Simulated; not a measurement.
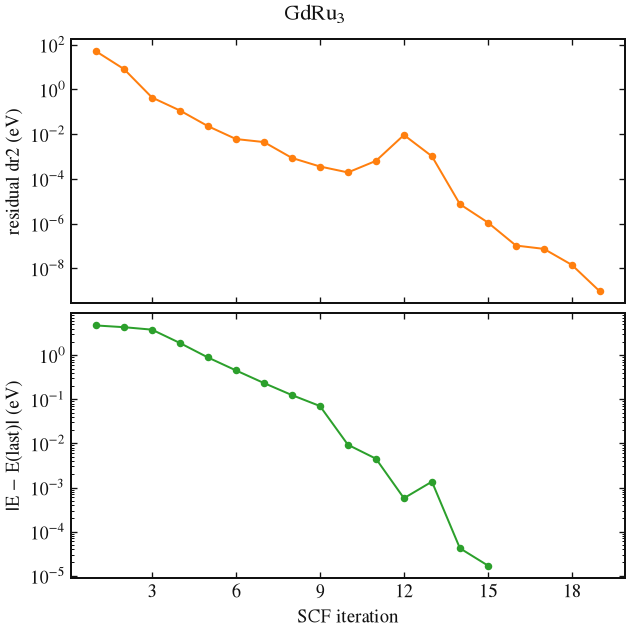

The plot shows the SCF iterations of a calculation: density residual dr2, distance of the Harris–Foulkes energy from its last value. Energy differences below 3 × 10⁻⁶ eV aren't drawn.

Program: an electronic-structure code.

```
crystal:
  lattice:
    - [4.0683811762, 0.0, 0.0]
    - [0.0, 4.0683811762, 0.0]
    - [0.0, 0.0, 4.0683811762]
  atoms:
    - { symbol: Gd, position: [0.0, 0.0, 0.0], spin: 7.0, spin_axis: [0.0, 0.0, 1.0] }
    - { symbol: Ru, position: [0.0, 0.5, 0.5] }
    - { symbol: Ru, position: [0.5, 0.5, 0.0] }
    - { symbol: Ru, position: [0.5, 0.0, 0.5] }
basis:
  ecutwfc: 420
  ecutrho_ratio: 4
kpoints:
  mp_grid: { grid: [4, 4, 4] }
hamiltonian:
  xc: pbe
  hubbard: { sites: [{ species: Gd, l: f, u_eff: 6.0 }] }
scf:
  occupations: { method: gaussian, width: 0.05 }
output:
  forces: true
  stress: true
  eigenvalues: true
  populations: true
  hubbard: { sites: [{ species: Gd, l: f }] }
  write_density: true
  write_potential: true
  elf: true
  volumetric_format: npy
magnetization:
  noncollinear: true
  spin_orbit: true
```

Run as:
```bash
dft run input.yaml --threads 2 --pin off --max-ram 2662MiB --backend cpu --events-out ev --progress --plain --runs-dir out
```

How did this run end?

The run converged; it took 19 iterations. The residual falls unevenly and jumps up by a factor of two or more twice on the way down. The program keeps the magnetisation out of the quasi-Newton mixer until iteration 8 and then restarts the mixer with it. From the first spectrum the program read the system as a metal and chose the Kerker preconditioner.

Read the residual at the first and at the last step drawn.

It starts near 50 and ends near 9 × 10⁻¹⁰ eV.

Time and hardware: the PBE+U single point with spin-orbit coupling behind this (4 atoms in its input) needed 58 s (wall time) on 2 threads of Arm Neoverse V2, with a peak memory of 0.81 GiB. The host was shared with other jobs. The program was a development build.
